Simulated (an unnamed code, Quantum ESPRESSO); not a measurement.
# Band offsets of the BAs/BeS(110) superlattice, 5 + 5 layers, a = 4.748 Å, part 2 of 7

Aim: valence and conduction offsets of the BAs/BeS(110) superlattice, 5 + 5 layers, a = 4.748 Å from the line-up of mean potentials.

Quantum ESPRESSO 7.5; plane-wave DFT, LDA, GBRV ultrasoft pseudopotentials; cross-check by the unnamed code with PAW datasets.

So far. Step 3 (Ground state of bulk BAs): The run needed 9 iterations to bring the estimated error under 1e-07 Ry.

**4. Bands along a path of bulk BAs**

The density is frozen and the levels are solved along a path.

Input file a.bands.in:

```
&control
  prefix = 'a.bands'
  outdir = './out'
  pseudo_dir = './pseudo'
  calculation = 'bands'
/
&system
  ibrav = 0
  nat = 4
  ntyp = 2
  ecutwfc = 40
  ecutrho = 200
  occupations = 'smearing'
  smearing = 'fd'
  degauss = 0.002
  nbnd = 16
/
&electrons
  conv_thr = 1e-07
  mixing_beta = 0.5
  electron_maxstep = 120
/
ATOMIC_SPECIES
  B   10.8100  b_lda_v1.4.uspp.F.UPF
  As  74.9216  as_lda_v1.uspp.F.UPF
CELL_PARAMETERS angstrom
  4.74800000000000 0.00000000000000 0.00000000000000
  0.00000000000000 3.35734299707373 0.00000000000000
  0.00000000000000 0.00000000000000 3.35734299707373
ATOMIC_POSITIONS crystal
  B   0.000000000000 0.000000000000 0.000000000000
  As  0.250000000000 0.500000000000 0.000000000000
  B   0.500000000000 0.500000000000 0.500000000000
  As  0.750000000000 0.000000000000 0.500000000000
K_POINTS crystal_b
6
  0.0000000000 0.0000000000 0.0000000000 20
  1.0000000000 0.0000000000 0.0000000000 1
  0.0000000000 0.0000000000 0.0000000000 20
  0.5000000000 0.0000000000 0.5000000000 1
  0.0000000000 0.0000000000 0.0000000000 20
  0.0000000000 0.5000000000 0.5000000000 1
```

Run with:

```console
$ cp -r out/a.save out/a.bands.save
$ cp out/a.xml out/a.bands.xml
$ OMP_NUM_THREADS=1 mpirun -n 4 pw.x -nk 4 -in a.bands.in > a.bands.out
```

The program printed:

```text
[banner, memory and clock lines left out]
Program PWSCF v.7.5 starts

          URL

     Atomic positions and unit cell read from directory:
     ./out/a.bands.save/

     Found identity + ( -0.5000 -0.5000 -0.5000) symmetry
     This is a supercell, fractional translations are disabled
     Message from routine setup:
     using ibrav=0 with symmetry is DISCOURAGED, use correct ibrav instead

     G-vector sticks info

     bravais-lattice index     =            0
     lattice parameter (alat)  =       8.9724  a.u.
     unit-cell volume          =     361.1592 (a.u.)^3
     number of atoms/cell      =            4
     number of atomic types    =            2
     number of electrons       =        16.00
     number of Kohn-Sham states=           16
     kinetic-energy cutoff     =      40.0000  Ry
     charge density cutoff     =     200.0000  Ry
     Exchange-correlation= SLA  PZ   NOGX NOGC
                           (   1   1   0   0   0   0   0)

     celldm(1)=   8.972420  celldm(2)=   0.000000  celldm(3)=   0.000000
     celldm(4)=   0.000000  celldm(5)=   0.000000  celldm(6)=   0.000000

     crystal axes: (cart. coord. in units of alat)
               a(1) = (   1.000000   0.000000   0.000000 )
               a(2) = (   0.000000   0.707107   0.000000 )
               a(3) = (   0.000000   0.000000   0.707107 )

     reciprocal axes: (cart. coord. in units 2 pi/alat)
               b(1) = (  1.000000  0.000000  0.000000 )
               b(2) = (  0.000000  1.414214  0.000000 )
               b(3) = (  0.000000  0.000000  1.414214 )

     PseudoPot. # 1 for B  read from file:
     ./pseudo/b_lda_v1.4.uspp.F.UPF
     Pseudo is Ultrasoft + core correction, Zval =  3.0
     Generated by new atomic code, or converted to UPF format
     Using radial grid of  781 points,  4 beta functions with:
                l(1) =   0
                l(2) =   0
                l(3) =   1
                l(4) =   1
     Q(r) pseudized with  8 coefficients,  rinner =    1.100   1.100   1.100

     PseudoPot. # 2 for As read from file:
     ./pseudo/as_lda_v1.uspp.F.UPF
     Pseudo is Ultrasoft + core correction, Zval =  5.0
     Generated by new atomic code, or converted to UPF format
     Using radial grid of  875 points,  6 beta functions with:
                l(1) =   0
                l(2) =   0
                l(3) =   1
                l(4) =   1
                l(5) =   2
                l(6) =   2
     Q(r) pseudized with  8 coefficients,  rinner =    1.300   1.300   1.300
                                                       1.300   1.300

     atomic species   valence    mass     pseudopotential
     B                 3.00    10.81000     B ( 1.00)
     As                5.00    74.92160     As( 1.00)

      8 Sym. Ops. (no inversion) found

   Cartesian axes

     site n.     atom                  positions (alat units)
         1        B      tau(   1) = (   0.0000000   0.0000000   0.0000000  )
         2        As     tau(   2) = (   0.2500000   0.3535534   0.0000000  )
         3        B      tau(   3) = (   0.5000000   0.3535534   0.3535534  )
         4        As     tau(   4) = (   0.7500000   0.0000000   0.3535534  )

     number of k points=    63  Fermi-Dirac smearing, width (Ry)=  0.0020
                       cart. coord. in units 2pi/alat
        k(    1) = (   0.0000000   0.0000000   0.0000000), wk =   0.0317460
        k(    2) = (   0.0500000   0.0000000   0.0000000), wk =   0.0317460
        k(    3) = (   0.1000000   0.0000000   0.0000000), wk =   0.0317460
        k(    4) = (   0.1500000   0.0000000   0.0000000), wk =   0.0317460
        k(    5) = (   0.2000000   0.0000000   0.0000000), wk =   0.0317460
        k(    6) = (   0.2500000   0.0000000   0.0000000), wk =   0.0317460
        k(    7) = (   0.3000000   0.0000000   0.0000000), wk =   0.0317460
        k(    8) = (   0.3500000   0.0000000   0.0000000), wk =   0.0317460
        k(    9) = (   0.4000000   0.0000000   0.0000000), wk =   0.0317460
        k(   10) = (   0.4500000   0.0000000   0.0000000), wk =   0.0317460
        k(   11) = (   0.5000000   0.0000000   0.0000000), wk =   0.0317460
        k(   12) = (   0.5500000   0.0000000   0.0000000), wk =   0.0317460
        k(   13) = (   0.6000000   0.0000000   0.0000000), wk =   0.0317460
        k(   14) = (   0.6500000   0.0000000   0.0000000), wk =   0.0317460
        k(   15) = (   0.7000000   0.0000000   0.0000000), wk =   0.0317460
        k(   16) = (   0.7500000   0.0000000   0.0000000), wk =   0.0317460
        k(   17) = (   0.8000000   0.0000000   0.0000000), wk =   0.0317460
        k(   18) = (   0.8500000   0.0000000   0.0000000), wk =   0.0317460
        k(   19) = (   0.9000000   0.0000000   0.0000000), wk =   0.0317460
        k(   20) = (   0.9500000   0.0000000   0.0000000), wk =   0.0317460
        k(   21) = (   1.0000000   0.0000000   0.0000000), wk =   0.0317460
        k(   22) = (   0.0000000   0.0000000   0.0000000), wk =   0.0317460
        k(   23) = (   0.0250000   0.0000000   0.0353553), wk =   0.0317460
        k(   24) = (   0.0500000   0.0000000   0.0707107), wk =   0.0317460
        k(   25) = (   0.0750000   0.0000000   0.1060660), wk =   0.0317460
        k(   26) = (   0.1000000   0.0000000   0.1414214), wk =   0.0317460
        k(   27) = (   0.1250000   0.0000000   0.1767767), wk =   0.0317460
        k(   28) = (   0.1500000   0.0000000   0.2121320), wk =   0.0317460
        k(   29) = (   0.1750000   0.0000000   0.2474874), wk =   0.0317460
        k(   30) = (   0.2000000   0.0000000   0.2828427), wk =   0.0317460
        k(   31) = (   0.2250000   0.0000000   0.3181981), wk =   0.0317460
        k(   32) = (   0.2500000   0.0000000   0.3535534), wk =   0.0317460
        k(   33) = (   0.2750000   0.0000000   0.3889087), wk =   0.0317460
        k(   34) = (   0.3000000   0.0000000   0.4242641), wk =   0.0317460
        k(   35) = (   0.3250000   0.0000000   0.4596194), wk =   0.0317460
        k(   36) = (   0.3500000   0.0000000   0.4949747), wk =   0.0317460
        k(   37) = (   0.3750000   0.0000000   0.5303301), wk =   0.0317460
        k(   38) = (   0.4000000   0.0000000   0.5656854), wk =   0.0317460
        k(   39) = (   0.4250000   0.0000000   0.6010408), wk =   0.0317460
        k(   40) = (   0.4500000   0.0000000   0.6363961), wk =   0.0317460
        k(   41) = (   0.4750000   0.0000000   0.6717514), wk =   0.0317460
        k(   42) = (   0.5000000   0.0000000   0.7071068), wk =   0.0317460
        k(   43) = (   0.0000000   0.0000000   0.0000000), wk =   0.0317460
        k(   44) = (   0.0000000   0.0353553   0.0353553), wk =   0.0317460
        k(   45) = (   0.0000000   0.0707107   0.0707107), wk =   0.0317460
[...]
-6.7801  -2.9861   0.4970   3.9389   4.6253   7.2130   8.3086   8.3087
    10.0796  11.0446  12.0821  12.3129  12.3130  14.4154  18.8087  19.3379

          k = 0.1250 0.0000 0.1768 (  1545 PWs)   bands (ev):

    -6.6871  -3.0975   0.6691   3.7409   4.7115   6.6380   8.1698   8.1699
    10.1766  11.5332  12.0648  12.4957  12.4958  14.8014  18.9264  18.9939

          k = 0.1500 0.0000 0.2121 (  1552 PWs)   bands (ev):

    -6.5740  -3.2126   0.8275   3.5766   4.8155   6.0391   8.0228   8.0229
    10.2949  12.0236  12.0782  12.6855  12.6855  15.2006  18.4541  18.5678

          k = 0.1750 0.0000 0.2475 (  1550 PWs)   bands (ev):

    -6.4412  -3.3264   0.9433   3.4802   4.9365   5.4305   7.8734   7.8735
    10.4336  11.9679  12.6651  12.8702  12.8702  15.5954  17.9418  18.1029

          k = 0.2000 0.0000 0.2828 (  1545 PWs)   bands (ev):

    -6.2894  -3.4352   0.9896   3.4818   4.8215   5.0731   7.7263   7.7264
    10.5916  11.9045  13.0392  13.0392  13.2799  15.9745  17.4089  17.6131

          k = 0.2250 0.0000 0.3182 (  1552 PWs)   bands (ev):

    -6.1192  -3.5366   0.9563   3.5939   4.2191   5.2241   7.5846   7.5847
    10.7674  11.8383  13.1839  13.1839  13.9043  16.3290  16.8771  17.1109

          k = 0.2500 0.0000 0.3536 (  1546 PWs)   bands (ev):

    -5.9317  -3.6291   0.8558   3.6285   3.8046   5.3875   7.4509   7.4510
    10.9587  11.7726  13.2987  13.2988  14.4973  16.3869  16.6071  16.6499

          k = 0.2750 0.0000 0.3889 (  1549 PWs)   bands (ev):

    -5.7282  -3.7117   0.7125   3.0542   4.0894   5.5609   7.3268   7.3269
    11.1621  11.7097  13.3816  13.3817  14.9041  16.0898  16.1112  16.9267

          k = 0.3000 0.0000 0.4243 (  1548 PWs)   bands (ev):

    -5.5108  -3.7842   0.5492   2.5005   4.4245   5.7413   7.2137   7.2138
    11.3719  11.6511  13.4341  13.4342  14.7979  15.6318  16.3030  17.1486

          k = 0.3250 0.0000 0.4596 (  1541 PWs)   bands (ev):

    -5.2821  -3.8463   0.3823   1.9720   4.7905   5.9249   7.1124   7.1125
    11.5785  11.5981  13.4605  13.4606  14.3973  15.1772  16.7892  17.3092

          k = 0.3500 0.0000 0.4950 (  1541 PWs)   bands (ev):

    -5.0460  -3.8985   0.2230   1.4739   5.1720   6.1068   7.0237   7.0238
    11.5513  11.7640  13.4670  13.4671  13.9671  14.7552  17.2520  17.4103

          k = 0.3750 0.0000 0.5303 (  1542 PWs)   bands (ev):

    -4.8084  -3.9410   0.0789   1.0130   5.5545   6.2811   6.9480   6.9481
    11.5113  11.8939  13.4599  13.4600  13.5986  14.3743  17.4630  17.5707

          k = 0.4000 0.0000 0.5657 (  1540 PWs)   bands (ev):

    -4.5777  -3.9746  -0.0448   0.5987   5.9220   6.4408   6.8857   6.8858
    11.4782  11.9142  13.3621  13.4456  13.4456  14.0434  17.4828  17.6980

          k = 0.4250 0.0000 0.6010 (  1544 PWs)   bands (ev):

    -4.3662  -3.9999  -0.1444   0.2438   6.2548   6.5779   6.8371   6.8372
    11.4524  11.8013  13.2903  13.4290  13.4291  13.7718  17.4839  17.6749

          k = 0.4500 0.0000 0.6364 (  1549 PWs)   bands (ev):

    -4.1911  -4.0174  -0.2173  -0.0341   6.5274   6.6839   6.8022   6.8023
    11.4339  11.6233  13.3236  13.4143  13.4144  13.5691  17.4776  17.5853

          k = 0.4750 0.0000 0.6718 (  1556 PWs)   bands (ev):

    -4.0731  -4.0276  -0.2617  -0.2140   6.7097   6.7513   6.7813   6.7814
    11.4228  11.4754  13.3775  13.4044  13.4044  13.4435  17.4711  17.5015

          k = 0.5000 0.0000 0.7071 (  1556 PWs)   bands (ev):

    -4.0310  -4.0310  -0.2766  -0.2766   6.7743   6.7743   6.7744   6.7744
    11.4191  11.4191  13.4009  13.4009  13.4009  13.4009  17.4685  17.4685

          k = 0.0000 0.0000 0.0000 (  1523 PWs)   bands (ev):

    -6.9464  -2.7295   0.0875   4.4698   4.4698   8.6157   8.6159   8.6159
     9.9285  10.0116  11.9073  11.9074  11.9074  13.5739  18.1635  20.0858

          k = 0.0000 0.0354 0.0354 (  1517 PWs)   bands (ev):

    -6.9325  -2.7256   0.0970   4.4287   4.4326   8.5450   8.5452   8.5455
    10.0040  10.0811  11.8608  11.9933  11.9934  13.6457  18.2215  20.0126

          k = 0.0000 0.0707 0.0707 (  1513 PWs)   bands (ev):

    -6.8908  -2.7141   0.1250   4.3123   4.3284   8.3436   8.3528   8.3529
    10.2230  10.2825  11.7381  12.2313  12.2314  13.8331  18.3925  19.7958

          k = 0.0000 0.1061 0.1061 (  1529 PWs)   bands (ev):

    -6.8214  -2.6961   0.1704   4.1384   4.1758   8.0337   8.0800   8.0802
    10.5673  10.5982  11.5695  12.5798  12.5799  14.0775  18.6679  19.4456

          k = 0.0000 0.1414 0.1414 (  1533 PWs)   bands (ev):

    -6.7244  -2.6729   0.2310   3.9291   3.9972   7.6424   7.7639   7.7640
    11.0063  11.0149  11.3767  13.0011  13.0012  14.3152  18.9813  19.0352

          k = 0.0000 0.1768 0.1768 (  1547 PWs)   bands (ev):

    -6.6002  -2.6468   0.3034   3.7058   3.8135   7.1931   7.4292   7.4294
    11.1725  11.4857  11.5451  13.4695  13.4696  14.4789  18.4295  18.6909

          k = 0.0000 0.2121 0.2121 (  1541 PWs)   bands (ev):

    -6.4489  -2.6200   0.3824   3.4877   3.6419   6.7032   7.0917   7.0919
    10.9656  12.0161  12.1407  13.9684  13.9685  14.5004  17.8206  18.0381

          k = 0.0000 0.2475 0.2475 (  1549 PWs)   bands (ev):

    -6.2710  -2.5954   0.4609   3.2923   3.4955   6.1851   6.7610   6.7612
    10.7624  12.5763  12.7871  14.3409  14.4870  14.4871  17.1871  17.3233

          k = 0.0000 0.2828 0.2828 (  1545 PWs)   bands (ev):

    -6.0669  -2.5754   0.5293   3.1360   3.3841   5.6478   6.4434   6.4436
    10.5681  13.1340  13.4692  14.0231  15.0178  15.0179  16.5705  16.5806

          k = 0.0000 0.3182 0.3182 (  1537 PWs)   bands (ev):

    -5.8375  -2.5625   0.5767   3.0342   3.3146   5.0977   6.1432   6.1433
    10.3871  13.6076  13.6165  14.1583  15.5554  15.5555  15.8507  16.0502

          k = 0.0000 0.3536 0.3536 (  1541 PWs)   bands (ev):

    -5.5836  -2.5579   0.5938   2.9987   3.2909   4.5397   5.8631   5.8633
    10.2227  13.1506  13.8362  14.6274  15.3673  15.8174  16.0955  16.0956

          k = 0.0000 0.3889 0.3889 (  1537 PWs)   bands (ev):

    -5.3064  -2.5624   0.5767   3.0342   3.3146   3.9783   5.6055   5.6057
    10.0777  12.6888  13.6166  14.1583  15.8507  16.0501  16.6340  16.6341

          k = 0.0000 0.4243 0.4243 (  1541 PWs)   bands (ev):

    -5.0074  -2.5754   0.5293   3.1360   3.3841   3.4178   5.3719   5.3720
     9.9546  12.2434  13.1341  13.4692  16.5704  16.5806  17.1670  17.1671

          k = 0.0000 0.4596 0.4596 (  1533 PWs)   bands (ev):

    -4.6891  -2.5953   0.4609   2.8627   3.2923   3.4954   5.1635   5.1637
     9.8554  11.8265  12.5764  12.7871  17.1871  17.3233  17.6898  17.6899

          k = 0.0000 0.4950 0.4950 (  1533 PWs)   bands (ev):

    -4.3549  -2.6200   0.3824   2.3185   3.4877   3.6418   4.9813   4.9815
     9.7819  11.4446  12.0162  12.1407  17.8205  18.0381  18.1961  18.1962

          k = 0.0000 0.5303 0.5303 (  1547 PWs)   bands (ev):

    -4.0098  -2.6467   0.3033   1.7922   3.7058   3.8134   4.8260   4.8262
     9.7357  11.1009  11.4858  11.5451  18.4295  18.6771  18.6772  18.6909

          k = 0.0000 0.5657 0.5657 (  1537 PWs)   bands (ev):

    -3.6624  -2.6729   0.2310   1.2940   3.9292   3.9971   4.6983   4.6984
     9.7183  10.7969  11.0065  11.0149  18.9812  19.1202  19.1203  19.2417

          k = 0.0000 0.6010 0.6010 (  1533 PWs)   bands (ev):

    -3.3270  -2.6960   0.1703   0.8398   4.1385   4.1756   4.5985   4.5987
     9.7312  10.5331  10.5673  10.5983  19.4455  19.5074  19.5075  19.6528

          k = 0.0000 0.6364 0.6364 (  1533 PWs)   bands (ev):

    -3.0291  -2.7141   0.1249   0.4562   4.3123   4.3283   4.5270   4.5272
     9.7753  10.2230  10.2826  10.3092  19.7957  19.8150  19.8150  19.9125

          k = 0.0000 0.6718 0.6718 (  1541 PWs)   bands (ev):

    -2.8116  -2.7255   0.0969   0.1869   4.4287   4.4325   4.4840   4.4842
     9.8506  10.0040  10.0812  10.1258  20.0125  20.0156  20.0157  20.0458

          k = 0.0000 0.7071 0.7071 (  1548 PWs)   bands (ev):

    -2.7294  -2.7294   0.0874   0.0874   4.4696   4.4697   4.4698   4.4698
     9.9286   9.9286  10.0118  10.0118  20.0857  20.0857  20.0858  20.0858

     XML data file, pseudopotentials, collected wavefunctions

```

Read from the output:

| Item | Value |
| --- | --- |
| valence top, on the run's zero | 8.616 eV |
| conduction bottom, on the run's zero | 9.718 eV |
| gap by band count | 1.102 eV |

Band numbers count within the set of bands kept for display; the cell holds two formula units, so the X point along 001 folds onto the zone centre. The electronic bands at the labelled points (eV, zero at the Fermi level, which the smearing puts inside the gap; v1 is the highest filled band, c1 the lowest empty one):

```csv
point,v4,v3,v2,v1,c1,c2,c3,c4
L,-2.36,-2.36,-2.36,-2.36,2.28,2.28,4.26,4.26
Γ,-4.67,-0.52,-0.52,-0.52,0.79,0.87,2.77,2.77
X,-4.67,-4.67,-4.67,-4.67,0.79,0.79,0.87,0.87
```

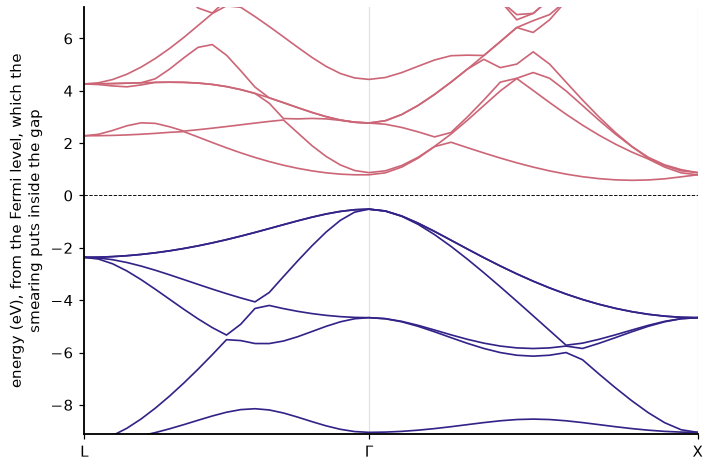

Electronic bands along the path; lines of filled and empty bands in two colours.

**5. Potential by pp.x of bulk BAs**

plot_num = 11 writes the bare and Hartree potential, whose mean serves as the common reference.

Input file a.pot.in:

```
&inputpp
  prefix = 'a'
  outdir = './out'
  filplot = 'a.pot.dat'
  plot_num = 11
/
```

Run with:

```console
$ OMP_NUM_THREADS=1 mpirun -n 4 pp.x -in a.pot.in > a.pot.out
```

The program printed:

```text
[banner, memory and clock lines left out]
Program POST-PROC v.7.5 starts

          URL

     ./out/a.save/

     IMPORTANT: XC functional enforced from input :
     Exchange-correlation= PZ
                           (   1   1   0   0   0   0   0)
     Any further DFT definition will be discarded
     Please, verify this is what you really want

     Calling punch_plot, plot_num =  11
     Writing data to file  a.pot.dat
     Message from routine chdens:
     namelist plot not found or invalid, exiting
```

Electrostatic potential energy of an electron; zero at the Fermi level, which the smearing puts inside the gap. Table of potential energy, planar mean by z:

```csv
z (Å),"potential energy, planar mean (eV)"
0.00,13.1
0.22,9.52
0.45,1.48
0.78,-3.02
1.01,-3.13
1.23,1.48
1.45,9.52
1.79,12.2
2.01,5.65
2.24,-1.73
2.46,-3.02
2.80,-1.73
3.02,5.65
3.25,12.2
```

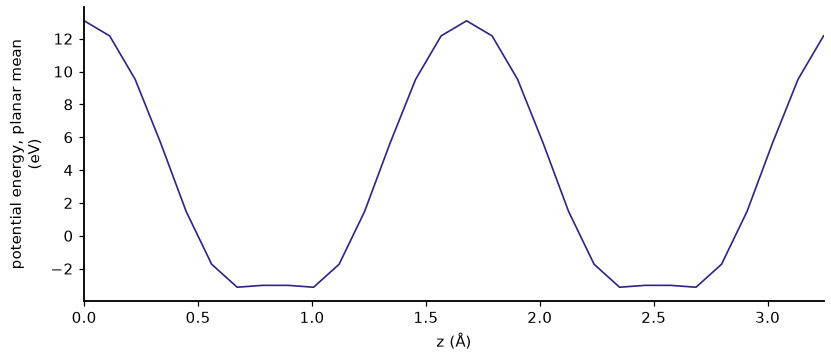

Potential energy, planar mean, plotted against z.

**6. Planar and running averages of bulk BAs**

A running mean over one period damps the atomic wiggles and leaves the mean of this pseudopotential's potential.

Input file a.avg.in:

```
1
a.pot.dat
1.0
40
3
6.3444587709
```

Run with:

```console
$ OMP_NUM_THREADS=1 average.x < a.avg.in > a.avg.out
```

The program printed:

```text
[banner, memory and clock lines left out]
Program AVERAGE v.7.5 starts

          URL

     Reading header from file  a.pot.dat
     Reading data from file  a.pot.dat
     Output written to file avg.dat

[...]
```

This step gave:

```
average.x's running mean over the crystal, on the run's own zero                  : 12.80 eV
mean potential by an exact Fourier window over the crystal, on the run's own zero : 12.80 eV
```

Electrostatic potential energy of an electron; zero at the Fermi level, which the smearing puts inside the gap; window 3.3573 Å. The potential energy, running mean by z:

```csv
z (Å),"potential energy, running mean (eV)"
0.00,3.42
0.17,3.47
0.42,3.69
0.59,3.82
0.76,3.84
0.92,3.84
1.18,3.77
1.34,3.61
1.51,3.47
1.76,3.44
1.93,3.54
2.10,3.69
2.35,3.84
2.52,3.83
2.69,3.84
2.85,3.77
3.11,3.54
3.27,3.44
```

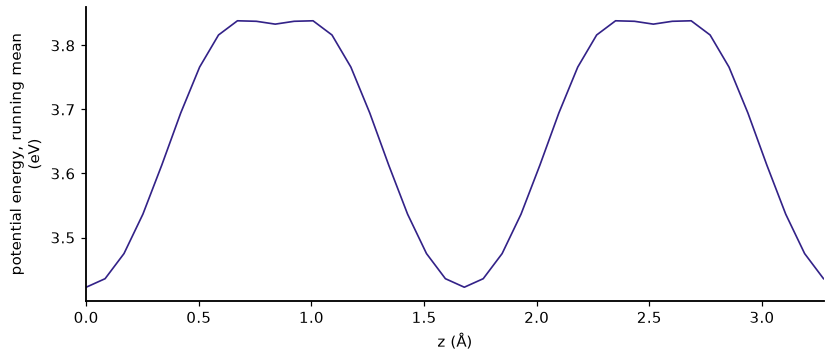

Potential energy, running mean, plotted against z.

In a crystal the running mean should be flat; that of average.x keeps a ripple of 0.42 eV. The line-up therefore uses an exact Fourier window on the same potential.

(Part 2 of 7 ends here.)

[Logs are printed without paths, hosts, clocks, repeated set-up lines and the standing remarks that a program may print on its own settings, such as how far it seeks lower states.]

[Hosts, paths, dates, database ids (printed as entryN), source tags and the programs' standing remarks are cut or masked in the printed files.]

[Maps of the electrostatic potential energy from the unnamed code leave out the sawtooth potential of an applied field or a dipole correction, so their vacuum need not be flat; planar profiles and work functions include it.]
